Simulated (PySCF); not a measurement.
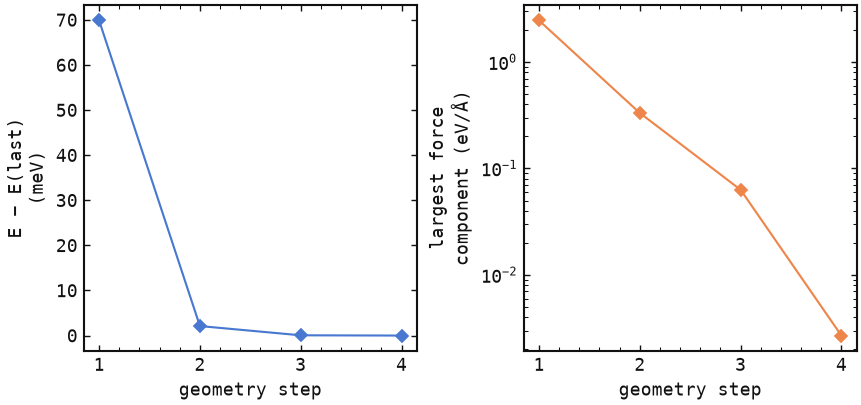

History of a geometry optimisation. The run: AuOBr molecule, by RKS-based B3LYP, Au def2-SVP with ECP60, O def2-SVP, Br def2-SVP; non-relativistic Hamiltonian with scalar-relativistic core potentials; density fitting in PySCF 2.14.0. The start has point group C∞v, which is kept. A held symmetry can leave a saddle point.

The optimisation met its thresholds at geometry 4, counting the start as the first. The energy fell by about 70 meV from the first step to the last. The largest force component goes from about 2.5 eV/Å at the start to 2.7 × 10⁻³ eV/Å at the end.

Timing: the PySCF run behind this (3 atoms in its input) needed 6 s on 2 threads of Arm Neoverse V2. The host was shared with other jobs.
